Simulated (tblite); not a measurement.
Geometry relaxation of C$_{6}$H$_{5}$BrO (part 1 of 2)

C$_{6}$H$_{5}$BrO, SMILES CC(=O)C=C=C=CBr, computed with GFN2-xTB geometry optimisation, gas phase (tblite 0.8.0).

It belongs to a series of runs on one base structure; here: H replaced by Br.

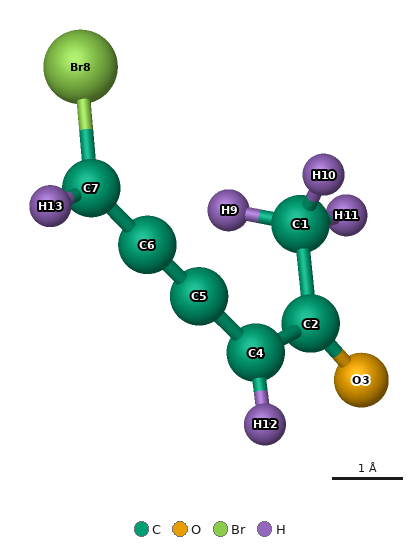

Figure 1. The starting structure (ball-and-stick view, seen at a tilt; atoms are numbered from 1 in the order of the input).

### Input file
```
{"job": {"kind": "relax", "xc": "GFN2-xTB", "basis": "xTB"}, "charge": 0, "multiplicity": 1}
C     -1.332400    -0.111800     1.338900
C     -1.763600    -0.536000    -0.052100
O     -2.888700    -0.941600    -0.279300
C     -0.775100    -0.479700    -1.156000
C      0.447000    -0.083300    -0.976200
C      1.572500     0.294200    -0.827200
C      2.794100     0.704900    -0.650000
Br     3.296100     1.231000     1.053100
H     -0.523000    -0.746200     1.704300
H     -1.041200     0.939900     1.335500
H     -2.192700    -0.216400     2.020700
H     -1.135900    -0.812900    -2.116200
H      3.538500     0.758200    -1.413300
```

The first line tells a small driver script what to run in tblite; the rest is the geometry in Å.

Run as:
```bash
OMP_NUM_THREADS=1 python <driver script> task.json out
```

### The program's output
```
step      E/eV     max force
  0    -637.34248    4.572
  1    -637.13424    8.702
  2    -637.50821    1.190
  3    -637.53819    0.899
  4    -637.55756    0.641
  5    -637.58078    0.296
  6    -637.58674    0.273
  7    -637.59414    0.248
  8    -637.59805    0.184
  9    -637.60103    0.159
 10    -637.60250    0.100
 11    -637.60347    0.094
 12    -637.60408    0.058
 13    -637.60450    0.053
 14    -637.60489    0.060
 15    -637.60530    0.070
 16    -637.60572    0.051
 17    -637.60603    0.044
 18    -637.60622    0.034
 19    -637.60637    0.036
 20    -637.60655    0.036
 21    -637.60673    0.043
 22    -637.60689    0.035
 23    -637.60700    0.030
 24    -637.60711    0.037
 25    -637.60721    0.031
 26    -637.60729    0.022
 27    -637.60734    0.017
 28    -637.60738    0.016
 29    -637.60741    0.018
 30    -637.60744    0.016
 31    -637.60748    0.017
 32    -637.60752    0.016
 33    -637.60754    0.011
 34    -637.60755    0.010
```

### Trajectory as extended XYZ (Å, eV, eV/Å), 35 frames, from step=0 to step=34
```
13
Properties=species:S:1:pos:R:3:forces:R:3 step=0 energy=-637.34248
C    -1.3324   -0.1118    1.3389   -0.4700  -0.0200   0.0130
C    -1.7636   -0.5360   -0.0521   -0.4650  -0.3240  -0.1040
O    -2.8887   -0.9416   -0.2793    0.3410   0.1870   0.1270
C    -0.7751   -0.4797   -1.1560   -1.5300  -0.3830   0.4270
C     0.4470   -0.0833   -0.9762   -3.9280  -1.3140  -0.6650
C     1.5725    0.2942   -0.8272    4.3660   1.3490   0.1310
C     2.7941    0.7049   -0.6500    0.3520   0.0990   0.0360
Br    3.2961    1.2310    1.0531    0.5330   0.3420   0.7740
H    -0.5230   -0.7462    1.7043    0.0000   0.2340  -0.1440
H    -1.0412    0.9399    1.3355    0.2010  -0.2020  -0.0260
H    -2.1927   -0.2164    2.0207    0.3240  -0.0210  -0.3040
H    -1.1359   -0.8129   -2.1162   -0.0160   0.0050  -0.0660
H     3.5385    0.7582   -1.4133    0.2920   0.0470  -0.1990
13
Properties=species:S:1:pos:R:3:forces:R:3 step=1 energy=-637.13424
C    -1.3391   -0.1121    1.3391   -0.0810  -0.0350  -0.1880
C    -1.7702   -0.5406   -0.0536   -0.2710  -0.0540   0.5650
O    -2.8838   -0.9389   -0.2775   -0.6240  -0.1580   0.0090
C    -0.7969   -0.4852   -1.1499   -2.5600  -0.8480  -0.3060
C     0.3909   -0.1020   -0.9857    7.0220   2.3370   0.8510
C     1.6349    0.3135   -0.8253   -8.0730  -2.8270  -1.6020
C     2.7991    0.7063   -0.6494    3.5460   1.1270   0.2910
Br    3.3037    1.2359    1.0642    0.6890   0.4320   0.9720
H    -0.5230   -0.7428    1.7023   -0.0530   0.2320  -0.1610
H    -1.0383    0.9371    1.3351    0.1580  -0.1870  -0.0450
H    -2.1881   -0.2167    2.0163    0.0600  -0.0430  -0.1040
H    -1.1361   -0.8129   -2.1172   -0.2790  -0.0970  -0.1700
H     3.5427    0.7588   -1.4162    0.4650   0.1190  -0.1110
13
Properties=species:S:1:pos:R:3:forces:R:3 step=2 energy=-637.50821
C    -1.3412   -0.1123    1.3380    0.0250  -0.0180  -0.1540
C    -1.7734   -0.5421   -0.0506    0.0000   0.0090   0.3610
O    -2.8863   -0.9392   -0.2770   -0.9330  -0.2510   0.0550
C    -0.8170   -0.4914   -1.1502    0.4280   0.1500   0.2480
C     0.4183   -0.0930   -0.9830    0.7590   0.2760   0.0250
C     1.6029    0.3017   -0.8342   -0.9930  -0.4240  -0.5000
C     2.8209    0.7132   -0.6476   -0.1790  -0.0140   0.2410
Br    3.3095    1.2396    1.0724    0.5080   0.2870   0.5730
H    -0.5233   -0.7407    1.7009   -0.0510   0.2070  -0.1550
H    -1.0367    0.9353    1.3348    0.1400  -0.1620  -0.0540
H    -2.1866   -0.2170    2.0147   -0.0150  -0.0440  -0.0380
H    -1.1378   -0.8134   -2.1184   -0.3030  -0.1310  -0.2800
H     3.5464    0.7597   -1.4175    0.6120   0.1160  -0.3220
13
Properties=species:S:1:pos:R:3:forces:R:3 step=3 energy=-637.53819
C    -1.3409   -0.1126    1.3357   -0.1040  -0.0150  -0.0350
C    -1.7733   -0.5420   -0.0454   -0.8290  -0.3320  -0.1050
O    -2.9006   -0.9430   -0.2761    0.2390   0.1470   0.2410
C    -0.8088   -0.4885   -1.1460   -0.2620  -0.1270  -0.0350
C     0.4242   -0.0906   -0.9834   -0.3300  -0.0860  -0.0800
C     1.5942    0.2974   -0.8409    0.6420   0.1440  -0.1970
C     2.8156    0.7122   -0.6440    0.0310  -0.0210  -0.0780
Br    3.3172    1.2439    1.0810    0.3830   0.1970   0.3410
H    -0.5241   -0.7375    1.6985    0.0140   0.1380  -0.1270
H    -1.0345    0.9328    1.3340    0.1380  -0.1020  -0.0650
H    -2.1868   -0.2177    2.0141    0.0210  -0.0300  -0.0470
H    -1.1424   -0.8154   -2.1227   -0.1360   0.0050   0.0970
H     3.5558    0.7615   -1.4226    0.1920   0.0820   0.0920
13
Properties=species:S:1:pos:R:3:forces:R:3 step=4 energy=-637.55756
C    -1.3426   -0.1129    1.3342   -0.1190  -0.0290  -0.0560
C    -1.7849   -0.5467   -0.0444   -0.0380  -0.0410  -0.0150
O    -2.9031   -0.9425   -0.2725   -0.4010  -0.0880   0.1070
C    -0.8123   -0.4901   -1.1446   -0.0920  -0.0790  -0.0420
C     0.4242   -0.0902   -0.9845   -0.5080  -0.1410  -0.0680
C     1.5968    0.2966   -0.8473    0.6090   0.1510  -0.1330
C     2.8169    0.7124   -0.6434    0.1470   0.0110  -0.0990
Br    3.3263    1.2489    1.0903    0.2950   0.1270   0.1520
H    -0.5243   -0.7340    1.6956    0.0350   0.0840  -0.1220
H    -1.0315    0.9302    1.3327    0.1110  -0.0700  -0.0880
H    -2.1863   -0.2184    2.0129   -0.0060  -0.0190   0.0070
H    -1.1462   -0.8162   -2.1233   -0.1130   0.0180   0.1360
H     3.5626    0.7634   -1.4236    0.0810   0.0770   0.2220
13
Properties=species:S:1:pos:R:3:forces:R:3 step=5 energy=-637.58078
C    -1.3481   -0.1142    1.3302   -0.0430  -0.0270  -0.0640
C    -1.8000   -0.5535   -0.0415    0.0590   0.0230  -0.1020
O    -2.9207   -0.9452   -0.2651   -0.2730  -0.0680   0.0910
C    -0.8217   -0.4947   -1.1431    0.1370   0.0070   0.0260
C     0.4187   -0.0907   -0.9871    0.0990   0.0550   0.0530
C     1.6061    0.2958   -0.8619   -0.0250  -0.0170  -0.0590
C     2.8263    0.7144   -0.6438   -0.0450  -0.0180   0.0130
Br    3.3478    1.2599    1.1093    0.1290  -0.0030  -0.1950
H    -0.5238   -0.7265    1.6882    0.0500  -0.0170  -0.1080
H    -1.0243    0.9242    1.3287    0.0390  -0.0160  -0.1220
H    -2.1855   -0.2200    2.0111   -0.0740   0.0000   0.1000
H    -1.1552   -0.8173   -2.1219   -0.1220   0.0000   0.1010
H     3.5761    0.7682   -1.4207    0.0710   0.0820   0.2670
13
Properties=species:S:1:pos:R:3:forces:R:3 step=6 energy=-637.58674
C    -1.3504   -0.1150    1.3279   -0.0440  -0.0280  -0.0380
C    -1.8059   -0.5560   -0.0425    0.0500   0.0320  -0.0670
O    -2.9291   -0.9466   -0.2610   -0.1190  -0.0310   0.0540
C    -0.8219   -0.4959   -1.1421    0.0960   0.0060   0.0290
C     0.4192   -0.0897   -0.9871    0.0310   0.0280   0.0590
C     1.6086    0.2952   -0.8676   -0.0460  -0.0100  -0.0120
C     2.8274    0.7145   -0.6436   -0.0060   0.0030   0.0390
Br    3.3569    1.2634    1.1123    0.0730  -0.0360  -0.2610
H    -0.5229   -0.7243    1.6840    0.0330  -0.0420  -0.1070
H    -1.0213    0.9220    1.3255    0.0040  -0.0120  -0.1280
H    -2.1865   -0.2205    2.0121   -0.0380   0.0120   0.0780
H    -1.1601   -0.8177   -2.1200   -0.0890   0.0050   0.0970
H     3.5818    0.7711   -1.4158    0.0550   0.0740   0.2560
13
Properties=species:S:1:pos:R:3:forces:R:3 step=7 energy=-637.59414
C    -1.3544   -0.1168    1.3243   -0.0140  -0.0140   0.0080
C    -1.8138   -0.5589   -0.0454    0.0260   0.0360   0.0450
O    -2.9408   -0.9485   -0.2542    0.0880   0.0170  -0.0300
C    -0.8205   -0.4974   -1.1402   -0.0850  -0.0240   0.0320
C     0.4197   -0.0882   -0.9856    0.0230   0.0150   0.0640
C     1.6114    0.2945   -0.8749   -0.0370   0.0070   0.0480
C     2.8288    0.7146   -0.6424   -0.0320   0.0060   0.0670
Br    3.3702    1.2670    1.1097    0.0170  -0.0500  -0.2420
H    -0.5211   -0.7226    1.6760   -0.0150  -0.0560  -0.1050
H    -1.0176    0.9189    1.3181   -0.0470  -0.0240  -0.1230
H    -2.1884   -0.2208    2.0151    0.0350   0.0270   0.0220
H    -1.1684   -0.8181   -2.1150   -0.0310   0.0060   0.0620
H     3.5906    0.7767   -1.4032    0.0740   0.0550   0.1510
13
Properties=species:S:1:pos:R:3:forces:R:3 step=8 energy=-637.59805
C    -1.3567   -0.1179    1.3226    0.0130   0.0010   0.0310
C    -1.8167   -0.5594   -0.0464   -0.0250   0.0100   0.0920
O    -2.9453   -0.9493   -0.2513    0.1670   0.0390  -0.0670
C    -0.8207   -0.4985   -1.1387   -0.0470   0.0110   0.0640
C     0.4204   -0.0871   -0.9834   -0.0980  -0.0320   0.0410
C     1.6127    0.2946   -0.8773   -0.0970  -0.0110   0.0520
C     2.8281    0.7146   -0.6406    0.0500   0.0270   0.0410
Br    3.3770    1.2676    1.1026    0.0090  -0.0290  -0.1350
H    -0.5203   -0.7231    1.6699   -0.0370  -0.0560  -0.0930
H    -1.0167    0.9169    1.3118   -0.0630  -0.0230  -0.1040
H    -2.1890   -0.2204    2.0174    0.0710   0.0300  -0.0090
H    -1.1733   -0.8181   -2.1109   -0.0100  -0.0030   0.0150
H     3.5961    0.7807   -1.3932    0.0670   0.0350   0.0730
13
Properties=species:S:1:pos:R:3:forces:R:3 step=9 energy=-637.60103
C    -1.3581   -0.1189    1.3218    0.0270   0.0100   0.0320
C    -1.8185   -0.5593   -0.0459    0.0140   0.0060   0.1060
O    -2.9460   -0.9493   -0.2505    0.0950   0.0160  -0.0960
C    -0.8206   -0.4988   -1.1361   -0.1550  -0.0170   0.0320
C     0.4187   -0.0869   -0.9807    0.0020  -0.0030   0.0390
C     1.6115    0.2945   -0.8778   -0.0080   0.0170   0.0650
C     2.8283    0.7149   -0.6385   -0.0690  -0.0210  -0.0230
Br    3.3822    1.2670    1.0930    0.0220   0.0090   0.0190
H    -0.5203   -0.7250    1.6630   -0.0330  -0.0530  -0.0660
H    -1.0174    0.9151    1.3044   -0.0550  -0.0040  -0.0760
H    -2.1883   -0.2194    2.0194    0.0800   0.0280  -0.0140
H    -1.1775   -0.8181   -2.1072    0.0140   0.0000   0.0100
H     3.6015    0.7846   -1.3829    0.0670   0.0120  -0.0280
13
Properties=species:S:1:pos:R:3:forces:R:3 step=10 energy=-637.60250
C    -1.3580   -0.1190    1.3222    0.0300   0.0100   0.0170
C    -1.8177   -0.5586   -0.0438   -0.0270  -0.0210   0.0430
O    -2.9444   -0.9491   -0.2523    0.0450   0.0080  -0.0660
C    -0.8231   -0.4990   -1.1345    0.0110   0.0340   0.0430
C     0.4182   -0.0869   -0.9787   -0.0930  -0.0340   0.0150
C     1.6107    0.2948   -0.8761   -0.0620  -0.0070   0.0390
C     2.8267    0.7146   -0.6380    0.0270   0.0000  -0.0570
Br    3.3838    1.2665    1.0886    0.0320   0.0280   0.0910
H    -0.5209   -0.7271    1.6593   -0.0100  -0.0480  -0.0410
H    -1.0190    0.9146    1.3001   -0.0320   0.0170  -0.0550
H    -2.1866   -0.2184    2.0202    0.0550   0.0230   0.0100
H    -1.1785   -0.8181   -2.1054    0.0040  -0.0050  -0.0010
H     3.6043    0.7862   -1.3792    0.0210  -0.0030  -0.0380
13
Properties=species:S:1:pos:R:3:forces:R:3 step=11 energy=-637.60347
C    -1.3573   -0.1189    1.3227    0.0170   0.0030  -0.0050
C    -1.8176   -0.5586   -0.0417   -0.0070  -0.0170  -0.0110
O    -2.9427   -0.9489   -0.2546   -0.0320  -0.0130  -0.0380
C    -0.8244   -0.4985   -1.1329    0.0110   0.0190   0.0100
C     0.4163   -0.0875   -0.9774   -0.0160  -0.0070   0.0180
C     1.6089    0.2948   -0.8745   -0.0110   0.0060   0.0350
C     2.8265    0.7145   -0.6388   -0.0160  -0.0120  -0.0500
Br    3.3852    1.2667    1.0881    0.0270   0.0250   0.0860
H    -0.5215   -0.7290    1.6566    0.0130  -0.0410  -0.0230
H    -1.0204    0.9146    1.2969   -0.0100   0.0300  -0.0410
H    -2.1846   -0.2175    2.0207    0.0280   0.0180   0.0380
H    -1.1789   -0.8182   -2.1046    0.0020   0.0000   0.0200
H     3.6062    0.7869   -1.3783   -0.0060  -0.0110  -0.0390
13
Properties=species:S:1:pos:R:3:forces:R:3 step=12 energy=-637.60408
C    -1.3567   -0.1188    1.3229    0.0030  -0.0040  -0.0180
C    -1.8181   -0.5591   -0.0405   -0.0120  -0.0120  -0.0430
O    -2.9425   -0.9490   -0.2566   -0.0540  -0.0180  -0.0110
C    -0.8257   -0.4981   -1.1317    0.0290   0.0120  -0.0040
C     0.4151   -0.0879   -0.9763    0.0120   0.0050   0.0170
C     1.6078    0.2949   -0.8731    0.0060   0.0080   0.0280
C     2.8261    0.7142   -0.6402   -0.0030   0.0000  -0.0110
Br    3.3870    1.2676    1.0899    0.0110   0.0100   0.0400
H    -0.5215   -0.7309    1.6544    0.0220  -0.0280  -0.0140
H    -1.0214    0.9151    1.2940    0.0030   0.0240  -0.0310
H    -2.1827   -0.2166    2.0217    0.0160   0.0160   0.0500
H    -1.1793   -0.8182   -2.1037   -0.0010   0.0020   0.0240
H     3.6076    0.7873   -1.3785   -0.0320  -0.0160  -0.0270
13
Properties=species:S:1:pos:R:3:forces:R:3 step=13 energy=-637.60450
C    -1.3564   -0.1189    1.3225   -0.0060  -0.0080  -0.0220
C    -1.8193   -0.5598   -0.0404   -0.0170  -0.0040  -0.0410
O    -2.9435   -0.9494   -0.2581   -0.0450  -0.0150   0.0010
C    -0.8262   -0.4977   -1.1308    0.0190   0.0020  -0.0080
C     0.4145   -0.0881   -0.9750    0.0300   0.0130   0.0170
C     1.6071    0.2951   -0.8718    0.0180   0.0100   0.0240
C     2.8259    0.7141   -0.6411    0.0070   0.0100   0.0270
Br    3.3891    1.2685    1.0916   -0.0040  -0.0030  -0.0010
H    -0.5212   -0.7327    1.6520    0.0160  -0.0090  -0.0130
H    -1.0219    0.9156    1.2909    0.0080   0.0050  -0.0240
H    -2.1810   -0.2156    2.0234    0.0180   0.0140   0.0440
H    -1.1799   -0.8183   -2.1024    0.0010   0.0030   0.0160
H     3.6085    0.7875   -1.3786   -0.0450  -0.0180  -0.0210
13
Properties=species:S:1:pos:R:3:forces:R:3 step=14 energy=-637.60489
C    -1.3563   -0.1191    1.3218   -0.0120  -0.0090  -0.0190
C    -1.8209   -0.5606   -0.0410   -0.0210   0.0020  -0.0200
O    -2.9453   -0.9500   -0.2594   -0.0210  -0.0080   0.0070
C    -0.8263   -0.4972   -1.1299    0.0050  -0.0050  -0.0040
C     0.4143   -0.0880   -0.9734    0.0290   0.0140   0.0150
C     1.6069    0.2955   -0.8702    0.0200   0.0090   0.0200
C     2.8260    0.7142   -0.6414    0.0170   0.0180   0.0550
Br    3.3912    1.2693    1.0930   -0.0120  -0.0120  -0.0300
H    -0.5207   -0.7346    1.6493    0.0030   0.0130  -0.0160
H    -1.0223    0.9161    1.2874    0.0100  -0.0190  -0.0170
H    -2.1790   -0.2143    2.0259    0.0270   0.0120   0.0270
H    -1.1806   -0.8183   -2.1008    0.0060   0.0020  -0.0010
H     3.6086    0.7875   -1.3788   -0.0490  -0.0180  -0.0180
13
Properties=species:S:1:pos:R:3:forces:R:3 step=15 energy=-637.60530
C    -1.3563   -0.1196    1.3207   -0.0150  -0.0070  -0.0110
C    -1.8229   -0.5613   -0.0420   -0.0200   0.0070   0.0080
O    -2.9473   -0.9508   -0.2608    0.0050   0.0010   0.0070
C    -0.8261   -0.4968   -1.1291   -0.0070  -0.0100   0.0020
C     0.4145   -0.0877   -0.9714    0.0160   0.0110   0.0110
C     1.6070    0.2961   -0.8679    0.0130   0.0060   0.0160
C     2.8263    0.7147   -0.6406    0.0180   0.0200   0.0650
Br    3.3930    1.2699    1.0939   -0.0120  -0.0140  -0.0410
H    -0.5201   -0.7363    1.6461   -0.0100   0.0330  -0.0210
H    -1.0226    0.9163    1.2833    0.0120  -0.0400  -0.0100
H    -2.1762   -0.2127    2.0290    0.0320   0.0080   0.0060
H    -1.1812   -0.8182   -2.0992    0.0140   0.0010  -0.0180
H     3.6076    0.7870   -1.3795   -0.0440  -0.0150  -0.0140
13
Properties=species:S:1:pos:R:3:forces:R:3 step=16 energy=-637.60572
C    -1.3565   -0.1201    1.3193   -0.0130  -0.0030  -0.0030
C    -1.8251   -0.5619   -0.0430   -0.0120   0.0070   0.0280
O    -2.9494   -0.9517   -0.2623    0.0240   0.0080   0.0060
C    -0.8258   -0.4963   -1.1282   -0.0150  -0.0110   0.0070
C     0.4149   -0.0872   -0.9691   -0.0060   0.0050   0.0060
C     1.6072    0.2969   -0.8648   -0.0020   0.0000   0.0130
C     2.8268    0.7155   -0.6387    0.0070   0.0110   0.0490
Br    3.3943    1.2702    1.0941   -0.0020  -0.0080  -0.0310
H    -0.5196   -0.7377    1.6425   -0.0150   0.0430  -0.0240
H    -1.0227    0.9158    1.2788    0.0170  -0.0480  -0.0050
H    -2.1726   -0.2108    2.0326    0.0270   0.0020  -0.0120
H    -1.1812   -0.8181   -2.0980    0.0230   0.0020  -0.0290
H     3.6052    0.7861   -1.3809   -0.0330  -0.0090  -0.0060
13
Properties=species:S:1:pos:R:3:forces:R:3 step=17 energy=-637.60603
C    -1.3568   -0.1205    1.3182   -0.0070   0.0020   0.0010
C    -1.8266   -0.5621   -0.0435    0.0000   0.0020   0.0260
O    -2.9505   -0.9522   -0.2634    0.0230   0.0090   0.0050
C    -0.8256   -0.4962   -1.1276   -0.0130  -0.0090   0.0060
C     0.4152   -0.0868   -0.9673   -0.0220   0.0000   0.0030
C     1.6074    0.2976   -0.8620   -0.0150  -0.0040   0.0120
C     2.8272    0.7162   -0.6365   -0.0110  -0.0020   0.0170
Br    3.3948    1.2701    1.0938    0.0120   0.0020  -0.0080
H    -0.5194   -0.7380    1.6397   -0.0070   0.0380  -0.0210
H    -1.0224    0.9148    1.2756    0.0220  -0.0340  -0.0020
H    -2.1695   -0.2094    2.0352    0.0110  -0.0030  -0.0170
H    -1.1805   -0.8180   -2.0976    0.0280   0.0040  -0.0270
H     3.6023    0.7849   -1.3823   -0.0210  -0.0030   0.0030
13
Properties=species:S:1:pos:R:3:forces:R:3 step=18 energy=-637.60622
C    -1.3571   -0.1207    1.3177    0.0000   0.0040   0.0010
C    -1.8272   -0.5621   -0.0433    0.0080  -0.0030   0.0100
O    -2.9507   -0.9524   -0.2639    0.0080   0.0060   0.0060
C    -0.8257   -0.4962   -1.1272   -0.0080  -0.0070   0.0010
C     0.4151   -0.0865   -0.9663   -0.0260  -0.0030   0.0020
C     1.6071    0.2978   -0.8602   -0.0220  -0.0050   0.0130
C     2.8272    0.7166   -0.6350   -0.0230  -0.0110  -0.0070
Br    3.3951    1.2700    1.0935    0.0220   0.0090   0.0090
H    -0.5194   -0.7374    1.6379    0.0080   0.0220  -0.0140
H    -1.0218    0.9136    1.2740    0.0240  -0.0110  -0.0020
H    -2.1677   -0.2087    2.0363   -0.0060  -0.0060  -0.0110
H    -1.1794   -0.8178   -2.0980    0.0280   0.0060  -0.0180
H     3.6001    0.7842   -1.3832   -0.0130   0.0000   0.0090
```

Time and hardware: the GFN2-xTB geometry optimisation behind this (13 atoms in its input) needed 0.17 s on one thread of Intel Xeon 6975P-C, with a peak memory of 0.18 GiB. The host was shared with other jobs, which can slow a run.
